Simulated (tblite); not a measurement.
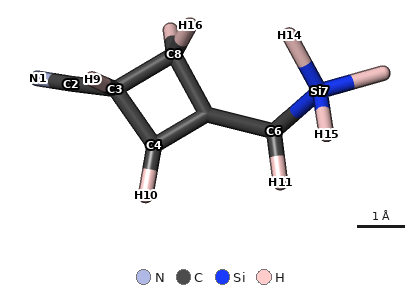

*The input geometry (stick view, seen at a tilt; atoms are numbered from 1 in the order of the input).*

## C6H9NSi: geometry relaxation (part 1 of 2)

The run: geometry relaxation of C6H9NSi. Method and program: GFN2-xTB geometry optimisation, gas phase (tblite 0.8.0).

It belongs to a series of runs on one base structure; here: C replaced by Si.

The input
```
{"job": {"kind": "relax", "xc": "GFN2-xTB", "basis": "xTB"}, "charge": 0, "multiplicity": 1}
N     -3.909700     1.335300     0.270600
C     -3.038400     0.628800     0.465000
C     -1.893400    -0.289100     0.752100
C     -1.148400    -0.678600    -0.450300
C     -0.065700     0.010000    -0.132800
C      1.278600     0.252900    -0.757300
Si     2.544400    -0.330700     0.457100
C     -0.680300     0.506700     1.097700
H     -2.169500    -1.121000     1.458600
H     -1.360900    -1.333300    -1.302900
H      1.386200    -0.376100    -1.671300
H      1.384700     1.315600    -1.025700
H      3.793500     0.448800     0.395900
H      2.066700    -0.295700     1.825700
H      2.860400    -1.741700     0.143200
H     -0.142700     0.103700     1.988000
H     -0.912500     1.576500     1.125800
```

The first line tells a small driver script what to run in tblite; the rest is the geometry in Å.

Hardware: 1 CPU thread, shared host.

Run as:
```bash
OMP_NUM_THREADS=1 python <driver script> task.json out
```

What the program printed
```
step      E/eV     max force
  0    -598.06600    3.174
  1    -598.28056    3.653
  2    -598.30056    5.120
  3    -598.40990    1.599
  4    -598.44176    0.828
  5    -598.47267    0.483
  6    -598.49893    0.222
  7    -598.50271    0.183
  8    -598.51035    0.143
  9    -598.51327    0.123
 10    -598.51752    0.167
 11    -598.52165    0.186
 12    -598.52693    0.179
 13    -598.53184    0.154
 14    -598.53591    0.148
 15    -598.53893    0.151
 16    -598.54172    0.124
 17    -598.54450    0.129
 18    -598.54686    0.097
 19    -598.54854    0.104
 20    -598.54987    0.108
 21    -598.55134    0.107
 22    -598.55300    0.124
 23    -598.55435    0.088
 24    -598.55513    0.057
 25    -598.55564    0.052
 26    -598.55620    0.064
 27    -598.55694    0.088
 28    -598.55785    0.081
 29    -598.55887    0.094
 30    -598.56004    0.101
 31    -598.56142    0.099
 32    -598.56276    0.108
 33    -598.56376    0.092
 34    -598.56453    0.072
 35    -598.56524    0.086
 36    -598.56616    0.085
 37    -598.56733    0.071
 38    -598.56843    0.070
 39    -598.56926    0.070
 40    -598.56987    0.056
 41    -598.57050    0.064
 42    -598.57120    0.062
 43    -598.57195    0.063
 44    -598.57281    0.074
 45    -598.57389    0.078
 46    -598.57529    0.082
 47    -598.57686    0.093
 48    -598.57849    0.101
 49    -598.58029    0.089
 50    -598.58240    0.105
 51    -598.58460    0.114
 52    -598.58638    0.099
 53    -598.58654    0.179
 54    -598.58840    0.079
 55    -598.58916    0.060
 56    -598.59095    0.059
 57    -598.59139    0.056
 58    -598.59202    0.050
 59    -598.59246    0.049
 60    -598.59301    0.059
 61    -598.59353    0.056
 62    -598.59397    0.064
 63    -598.59429    0.057
 64    -598.59456    0.036
 65    -598.59479    0.035
 66    -598.59499    0.029
 67    -598.59513    0.029
 68    -598.59524    0.028
 69    -598.59532    0.023
 70    -598.59542    0.023
 71    -598.59554    0.027
 72    -598.59567    0.022
 73    -598.59578    0.024
 74    -598.59589    0.026
 75    -598.59601    0.029
 76    -598.59620    0.036
 77    -598.59644    0.036
 78    -598.59671    0.047
 79    -598.59693    0.045
 80    -598.59711    0.032
 81    -598.59729    0.037
 82    -598.59751    0.040
 83    -598.59782    0.055
 84    -598.59818    0.065
 85    -598.59849    0.049
 86    -598.59865    0.026
 87    -598.59871    0.019
 88    -598.59874    0.013
 89    -598.59877    0.018
 90    -598.59879    0.013
 91    -598.59882    0.012
 92    -598.59884    0.013
 93    -598.59886    0.009
```

Trajectory as extended XYZ (Å, eV, eV/Å), 28 of the 94 frames kept, from step=0 to step=93
```
17
Properties=species:S:1:pos:R:3:forces:R:3 step=0 energy=-598.06600
N    -3.9097    1.3353    0.2706   -0.3230   0.3640  -0.1710
C    -3.0384    0.6288    0.4650    1.2030  -1.7010   0.6520
C    -1.8934   -0.2891    0.7521   -3.1400  -0.1570   0.4330
C    -1.1484   -0.6786   -0.4503    0.1520  -1.6570  -2.3040
C    -0.0657    0.0100   -0.1328    1.2490   0.3580  -1.7660
C     1.2786    0.2529   -0.7573   -1.2330  -0.0670  -0.7190
Si    2.5444   -0.3307    0.4571    1.6570  -0.6450   0.6240
C    -0.6803    0.5067    1.0977    1.2970   1.1400   2.3800
H    -2.1695   -1.1210    1.4586   -0.0740   0.8070  -0.5830
H    -1.3609   -1.3333   -1.3029   -0.1430   0.2930   0.5140
H     1.3862   -0.3761   -1.6713   -0.2960   0.6440   0.3890
H     1.3847    1.3156   -1.0257   -0.0630  -0.3930   0.0690
H     3.7935    0.4488    0.3959   -0.1940  -0.0430  -0.0550
H     2.0667   -0.2957    1.8257   -0.0680   0.0650   0.2710
H     2.8604   -1.7417    0.1432   -0.0700   0.2030   0.0590
H    -0.1427    0.1037    1.9880   -0.4820   0.8260  -0.2030
H    -0.9125    1.5765    1.1258    0.5280  -0.0350   0.4090
17
Properties=species:S:1:pos:R:3:forces:R:3 step=3 energy=-598.40990
N    -3.8967    1.3290    0.2696    0.4570  -0.3450   0.0680
C    -3.0362    0.5978    0.4793   -0.5120  -0.0830   0.0250
C    -1.9380   -0.2905    0.7470    0.2350  -0.0680  -0.1140
C    -1.1328   -0.6942   -0.4756   -1.0670  -0.9590  -0.7070
C    -0.0717    0.0134   -0.1675    0.9220   0.7920   0.0330
C     1.2610    0.2496   -0.7699   -0.0730  -0.1800   0.3730
Si    2.5846   -0.3473    0.4717    0.0770  -0.0700   0.0600
C    -0.6612    0.5208    1.1240   -0.1020   0.0430  -0.0890
H    -2.1776   -1.1019    1.4452   -0.2200   0.2000  -0.1730
H    -1.3716   -1.3393   -1.3066   -0.1260   0.0430   0.1070
H     1.3760   -0.3574   -1.6664   -0.1750   0.1910  -0.1960
H     1.3831    1.3045   -1.0239   -0.0160  -0.1030   0.0360
H     3.7923    0.4507    0.3934    0.1700   0.1460  -0.0670
H     2.0655   -0.2934    1.8345    0.0430   0.0380   0.1020
H     2.8596   -1.7394    0.1445    0.0630  -0.1570  -0.0060
H    -0.1505    0.1269    1.9972   -0.1060   0.3970   0.2020
H    -0.8926    1.5826    1.1431    0.4300   0.1180   0.3470
17
Properties=species:S:1:pos:R:3:forces:R:3 step=7 energy=-598.50271
N    -3.8819    1.3164    0.2697   -0.1830   0.0070  -0.0030
C    -3.0531    0.5593    0.4874    0.0670   0.0160  -0.1310
C    -1.9301   -0.2956    0.7302   -0.0430   0.0090   0.0290
C    -1.1442   -0.7119   -0.4985   -0.0540   0.0380  -0.0060
C    -0.0799    0.0269   -0.1845    0.1130  -0.0900   0.1080
C     1.2633    0.2375   -0.7531   -0.0100  -0.0120  -0.0360
Si    2.6043   -0.3582    0.4826   -0.0250  -0.0010  -0.0470
C    -0.6645    0.5267    1.1151   -0.0220   0.0250  -0.0460
H    -2.2020   -1.0849    1.4294   -0.0130  -0.1350   0.0350
H    -1.3976   -1.3555   -1.3199   -0.0690   0.0140   0.0280
H     1.3540   -0.3309   -1.6802   -0.0400   0.0330  -0.0390
H     1.3855    1.2903   -1.0144    0.0740   0.0190   0.1430
H     3.8075    0.4648    0.3847   -0.0070  -0.0040  -0.0450
H     2.0729   -0.2887    1.8462    0.1040   0.0170   0.0010
H     2.8679   -1.7558    0.1452    0.0730  -0.0390   0.0380
H    -0.1655    0.1735    2.0169   -0.0580   0.0520  -0.0420
H    -0.8437    1.5982    1.1827    0.0920   0.0510   0.0130
17
Properties=species:S:1:pos:R:3:forces:R:3 step=10 energy=-598.51752
N    -3.9025    1.3054    0.2698   -0.0240  -0.0790  -0.0440
C    -3.0561    0.5605    0.4671   -0.0920   0.0230   0.0600
C    -1.9367   -0.2950    0.7300    0.0050   0.0670  -0.0360
C    -1.1497   -0.7080   -0.5007    0.0130  -0.0430   0.0720
C    -0.0738    0.0117   -0.1755   -0.0810   0.0600  -0.0510
C     1.2639    0.2321   -0.7532    0.0030  -0.0230   0.0420
Si    2.6083   -0.3639    0.4766    0.0570  -0.0570  -0.0040
C    -0.6682    0.5323    1.1102    0.0120  -0.0240   0.0640
H    -2.2083   -1.0981    1.4266    0.0240   0.1280  -0.1050
H    -1.4155   -1.3552   -1.3165   -0.0060   0.0360   0.0350
H     1.3419   -0.3184   -1.6918    0.0050   0.0390  -0.0200
H     1.3988    1.2908   -0.9848   -0.0060  -0.0070   0.0950
H     3.8083    0.4663    0.3735   -0.0230  -0.0220  -0.0550
H     2.0949   -0.2842    1.8482    0.0780   0.0120  -0.0320
H     2.8834   -1.7646    0.1533    0.0490   0.0040   0.0330
H    -0.1785    0.1908    2.0171    0.0190  -0.0870   0.0820
H    -0.8172    1.6097    1.1897   -0.0350  -0.0270  -0.1370
17
Properties=species:S:1:pos:R:3:forces:R:3 step=14 energy=-598.53591
N    -3.9515    1.2740    0.2540   -0.0570  -0.0050  -0.0560
C    -3.0773    0.5645    0.4560   -0.0040  -0.0310   0.0810
C    -1.9457   -0.2727    0.7239    0.0170   0.0210   0.0310
C    -1.1559   -0.7098   -0.4892    0.0000   0.1010  -0.1050
C    -0.0765    0.0048   -0.1689    0.0700  -0.0440   0.0460
C     1.2639    0.2193   -0.7427    0.0110   0.0130   0.0410
Si    2.6257   -0.3853    0.4648   -0.0070   0.0070   0.0020
C    -0.6683    0.5345    1.1166    0.0280   0.0090  -0.0470
H    -2.2133   -1.0854    1.4012   -0.0790   0.0410   0.1180
H    -1.4422   -1.3455   -1.3033    0.0220  -0.0340  -0.0590
H     1.3281   -0.2876   -1.7092    0.0410   0.0660   0.0890
H     1.4155    1.2883   -0.9145   -0.0510  -0.0300  -0.0050
H     3.8058    0.4626    0.3387    0.0740   0.0130  -0.0860
H     2.1492   -0.2746    1.8434    0.0010  -0.0040   0.0340
H     2.9220   -1.7816    0.1735    0.0370  -0.0970  -0.0250
H    -0.1935    0.1897    2.0353   -0.0350   0.0070  -0.0640
H    -0.7932    1.6168    1.1600   -0.0660  -0.0340   0.0050
17
Properties=species:S:1:pos:R:3:forces:R:3 step=17 energy=-598.54450
N    -3.9777    1.2542    0.2389    0.0290  -0.0720   0.0200
C    -3.0923    0.5640    0.4636   -0.0100   0.0740  -0.0710
C    -1.9481   -0.2601    0.7233   -0.0710  -0.0610  -0.0230
C    -1.1603   -0.6986   -0.4969   -0.0880   0.0020   0.0170
C    -0.0724   -0.0029   -0.1628   -0.0290  -0.0580  -0.0060
C     1.2669    0.2148   -0.7293    0.0440   0.0140   0.0360
Si    2.6375   -0.3969    0.4612    0.1180  -0.0480   0.0170
C    -0.6658    0.5357    1.1146   -0.0790  -0.0140  -0.0140
H    -2.2261   -1.0683    1.4040    0.0090   0.0080   0.0760
H    -1.4501   -1.3445   -1.3054    0.0540   0.0560  -0.0050
H     1.3287   -0.2642   -1.7058    0.0630  -0.0400  -0.0050
H     1.4147    1.2843   -0.8826   -0.0200   0.0820   0.0010
H     3.8147    0.4614    0.3086   -0.0050  -0.0630  -0.0650
H     2.1750   -0.2709    1.8453    0.0100  -0.0170  -0.0010
H     2.9448   -1.8013    0.1794   -0.0160   0.0600  -0.0040
H    -0.2041    0.1896    2.0373    0.0140   0.0300  -0.0160
H    -0.7923    1.6158    1.1459   -0.0240   0.0470   0.0430
17
Properties=species:S:1:pos:R:3:forces:R:3 step=21 energy=-598.55134
N    -4.0043    1.2330    0.2278   -0.0410   0.0490  -0.0100
C    -3.1016    0.5687    0.4566   -0.0040  -0.0740  -0.0290
C    -1.9602   -0.2561    0.7217    0.0300   0.0250   0.0150
C    -1.1721   -0.6924   -0.4978    0.0750  -0.0620   0.0200
C    -0.0745   -0.0139   -0.1575   -0.0020   0.0740   0.0100
C     1.2728    0.2137   -0.7137   -0.0540   0.0040   0.0010
Si    2.6592   -0.4094    0.4607   -0.0850   0.0600  -0.0260
C    -0.6761    0.5364    1.1128    0.0240   0.0300   0.0110
H    -2.2348   -1.0532    1.4185   -0.0080  -0.0040  -0.0130
H    -1.4493   -1.3341   -1.3112   -0.0210   0.0000  -0.0420
H     1.3430   -0.2513   -1.6993    0.0380  -0.0030   0.0610
H     1.4100    1.2907   -0.8526   -0.0110  -0.0490   0.0240
H     3.8259    0.4486    0.2699    0.0670  -0.0270  -0.0400
H     2.2013   -0.2718    1.8451    0.0320  -0.0170   0.0090
H     2.9621   -1.8107    0.1824   -0.0080  -0.0180  -0.0210
H    -0.2116    0.1949    2.0360   -0.0150   0.0270   0.0110
H    -0.7969    1.6192    1.1402   -0.0160  -0.0140   0.0210
17
Properties=species:S:1:pos:R:3:forces:R:3 step=24 energy=-598.55513
N    -4.0209    1.2220    0.2212    0.0190   0.0030  -0.0190
C    -3.1117    0.5639    0.4448   -0.0090  -0.0370   0.0130
C    -1.9655   -0.2528    0.7205    0.0130  -0.0050  -0.0080
C    -1.1712   -0.6999   -0.4932    0.0160   0.0320  -0.0140
C    -0.0797   -0.0105   -0.1551    0.0410  -0.0250   0.0310
C     1.2704    0.2139   -0.7022    0.0040   0.0160   0.0060
Si    2.6662   -0.4107    0.4579   -0.0160   0.0090  -0.0220
C    -0.6827    0.5405    1.1138    0.0190   0.0190  -0.0100
H    -2.2404   -1.0427    1.4251   -0.0200  -0.0240  -0.0220
H    -1.4504   -1.3254   -1.3204   -0.0040  -0.0080   0.0330
H     1.3588   -0.2458   -1.6877   -0.0310  -0.0020   0.0210
H     1.4050    1.2907   -0.8308    0.0170   0.0100  -0.0080
H     3.8418    0.4332    0.2380    0.0070  -0.0400  -0.0130
H     2.2233   -0.2755    1.8460    0.0340   0.0040   0.0260
H     2.9697   -1.8149    0.1809   -0.0340   0.0190  -0.0180
H    -0.2176    0.2040    2.0387   -0.0230  -0.0030   0.0060
H    -0.8020    1.6221    1.1421   -0.0340   0.0320   0.0000
17
Properties=species:S:1:pos:R:3:forces:R:3 step=28 energy=-598.55785
N    -4.0253    1.2144    0.2117    0.0080  -0.0260  -0.0140
C    -3.1194    0.5532    0.4393    0.0240   0.0510  -0.0080
C    -1.9664   -0.2524    0.7184   -0.0190  -0.0070   0.0130
C    -1.1668   -0.6967   -0.4918   -0.0140   0.0000   0.0190
C    -0.0751   -0.0117   -0.1461   -0.0470   0.0630  -0.0180
C     1.2716    0.2187   -0.6937    0.0180   0.0070   0.0040
Si    2.6685   -0.4098    0.4547    0.0510  -0.0210   0.0570
C    -0.6862    0.5476    1.1148   -0.0600  -0.0230   0.0370
H    -2.2470   -1.0433    1.4209    0.0340  -0.0190  -0.0200
H    -1.4511   -1.3226   -1.3166    0.0330  -0.0200   0.0110
H     1.3593   -0.2435   -1.6768   -0.0270   0.0090  -0.0290
H     1.4068    1.2952   -0.8197    0.0020   0.0210  -0.0230
H     3.8542    0.4116    0.2139    0.0160  -0.0020  -0.0050
H     2.2488   -0.2763    1.8516    0.0290   0.0170  -0.0080
H     2.9634   -1.8129    0.1739   -0.0390  -0.0340  -0.0210
H    -0.2282    0.2102    2.0429   -0.0110   0.0250   0.0220
H    -0.8140    1.6302    1.1421    0.0020  -0.0410  -0.0180
17
Properties=species:S:1:pos:R:3:forces:R:3 step=31 energy=-598.56142
N    -4.0356    1.1972    0.1915   -0.0470   0.0200  -0.0250
C    -3.1267    0.5445    0.4290    0.0060   0.0460  -0.0110
C    -1.9724   -0.2526    0.7166    0.0060  -0.0010   0.0230
C    -1.1633   -0.6914   -0.4863    0.0250  -0.0130  -0.0150
C    -0.0758   -0.0025   -0.1341   -0.0020   0.0410  -0.0010
C     1.2761    0.2281   -0.6774   -0.0580   0.0040   0.0040
Si    2.6833   -0.4139    0.4574   -0.0350   0.0000  -0.0730
C    -0.7022    0.5548    1.1224    0.0420  -0.0070  -0.0090
H    -2.2521   -1.0471    1.4120    0.0150  -0.0550   0.0370
H    -1.4449   -1.3206   -1.3084    0.0500  -0.0290  -0.0280
H     1.3564   -0.2361   -1.6628   -0.0070   0.0570   0.0290
H     1.4099    1.3066   -0.8033    0.0110  -0.0450  -0.0130
H     3.8785    0.3748    0.1703    0.0400   0.0390   0.0160
H     2.2983   -0.2738    1.8605    0.0100   0.0330   0.0270
H     2.9464   -1.8174    0.1590   -0.0350  -0.0930  -0.0010
H    -0.2481    0.2249    2.0549   -0.0120   0.0290   0.0250
H    -0.8348    1.6366    1.1381   -0.0080  -0.0270   0.0140
17
Properties=species:S:1:pos:R:3:forces:R:3 step=34 energy=-598.56453
N    -4.0414    1.1888    0.1748    0.0160   0.0040  -0.0090
C    -3.1287    0.5441    0.4220   -0.0180  -0.0340   0.0070
C    -1.9755   -0.2552    0.7179   -0.0010  -0.0030  -0.0100
C    -1.1581   -0.6879   -0.4835   -0.0060  -0.0140   0.0070
C    -0.0775    0.0094   -0.1262    0.0100  -0.0540   0.0180
C     1.2745    0.2365   -0.6671    0.0020   0.0010  -0.0010
Si    2.6901   -0.4174    0.4537   -0.0140  -0.0270  -0.0420
C    -0.7109    0.5585    1.1287    0.0060   0.0130   0.0010
H    -2.2515   -1.0591    1.4068   -0.0020   0.0280   0.0100
H    -1.4310   -1.3251   -1.3032    0.0550   0.0050  -0.0210
H     1.3490   -0.2261   -1.6523    0.0040   0.0180  -0.0120
H     1.4149    1.3119   -0.7999    0.0100   0.0110   0.0210
H     3.8978    0.3531    0.1472   -0.0350  -0.0050   0.0250
H     2.3333   -0.2667    1.8681    0.0190   0.0210  -0.0660
H     2.9228   -1.8296    0.1469   -0.0430  -0.0030   0.0330
H    -0.2631    0.2391    2.0676    0.0160   0.0020   0.0080
H    -0.8517    1.6379    1.1381   -0.0190   0.0340   0.0310
17
Properties=species:S:1:pos:R:3:forces:R:3 step=38 energy=-598.56843
N    -4.0505    1.1746    0.1492    0.0330  -0.0230   0.0130
C    -3.1396    0.5332    0.4118    0.0180  -0.0210  -0.0190
C    -1.9810   -0.2565    0.7174    0.0120  -0.0060   0.0030
C    -1.1514   -0.6885   -0.4768    0.0460   0.0090   0.0170
C    -0.0761    0.0113   -0.1090    0.0060   0.0700  -0.0020
C     1.2732    0.2463   -0.6533    0.0330   0.0000  -0.0240
Si    2.6974   -0.4305    0.4359    0.0230   0.0020   0.0450
C    -0.7226    0.5676    1.1376   -0.0420  -0.0080   0.0070
H    -2.2534   -1.0620    1.4056   -0.0130   0.0290   0.0180
H    -1.3989   -1.3273   -1.3042    0.0010   0.0100   0.0260
H     1.3426   -0.2040   -1.6438   -0.0190  -0.0020  -0.0480
H     1.4230    1.3213   -0.7777   -0.0320   0.0160   0.0490
H     3.9129    0.3221    0.1172   -0.0230  -0.0270  -0.0230
H     2.3887   -0.2508    1.8564   -0.0260   0.0060  -0.0250
H     2.8848   -1.8513    0.1438   -0.0230  -0.0080   0.0170
H    -0.2798    0.2591    2.0844   -0.0110  -0.0070  -0.0410
H    -0.8763    1.6475    1.1449    0.0170  -0.0390  -0.0130
17
Properties=species:S:1:pos:R:3:forces:R:3 step=41 energy=-598.57050
N    -4.0609    1.1545    0.1264   -0.0070  -0.0070   0.0020
C    -3.1484    0.5196    0.3979    0.0370   0.0070  -0.0240
C    -1.9856   -0.2571    0.7157    0.0230  -0.0200  -0.0010
C    -1.1409   -0.6864   -0.4683    0.0120  -0.0050  -0.0070
C    -0.0737    0.0219   -0.0940    0.0140   0.0050  -0.0260
C     1.2772    0.2552   -0.6396   -0.0200   0.0160   0.0050
Si    2.7102   -0.4415    0.4281   -0.0380  -0.0050  -0.0290
C    -0.7385    0.5758    1.1451    0.0540   0.0050  -0.0300
H    -2.2600   -1.0590    1.4055   -0.0070  -0.0160   0.0330
H    -1.3781   -1.3244   -1.2989    0.0000  -0.0070   0.0190
H     1.3373   -0.1847   -1.6377   -0.0160   0.0480   0.0150
H     1.4252    1.3328   -0.7452    0.0040  -0.0020   0.0140
H     3.9293    0.2844    0.0741    0.0150  -0.0110  -0.0350
H     2.4407   -0.2395    1.8500   -0.0500   0.0090   0.0390
H     2.8561   -1.8679    0.1409   -0.0150  -0.0120   0.0240
H    -0.2995    0.2749    2.0946   -0.0050  -0.0220   0.0030
H    -0.8972    1.6533    1.1450    0.0000   0.0160  -0.0030
17
Properties=species:S:1:pos:R:3:forces:R:3 step=45 energy=-598.57389
N    -4.0537    1.1399    0.1130    0.0200  -0.0160  -0.0220
C    -3.1381    0.5079    0.3815   -0.0180   0.0090   0.0290
C    -1.9780   -0.2660    0.7167   -0.0100   0.0350   0.0160
C    -1.1234   -0.6907   -0.4603   -0.0370  -0.0440   0.0090
C    -0.0680    0.0349   -0.0899   -0.0330  -0.0520   0.0250
C     1.2773    0.2700   -0.6372    0.0050   0.0360   0.0010
Si    2.7044   -0.4524    0.4167    0.0090   0.0150   0.0520
C    -0.7393    0.5823    1.1461   -0.0400  -0.0060   0.0420
H    -2.2622   -1.0582    1.4179    0.0460   0.0190  -0.0500
H    -1.3487   -1.3304   -1.2904   -0.0250  -0.0600  -0.0300
H     1.3224   -0.1524   -1.6421    0.0300   0.0390  -0.0230
H     1.4281    1.3470   -0.7194    0.0440   0.0620  -0.0190
H     3.9331    0.2530    0.0444   -0.0160  -0.0550  -0.0300
H     2.4503   -0.2218    1.8410   -0.0340  -0.0050  -0.0190
H     2.8105   -1.8880    0.1538   -0.0070   0.0200   0.0140
H    -0.3096    0.2785    2.0985    0.0470   0.0050   0.0060
H    -0.9121    1.6583    1.1495    0.0180  -0.0040  -0.0010
```

Run time: the GFN2-xTB geometry optimisation behind this (17 atoms in its input) needed 1.1 s on one thread of Arm Neoverse N1, with a peak memory of 0.18 GiB. The machine was shared with other jobs, which can slow a run.
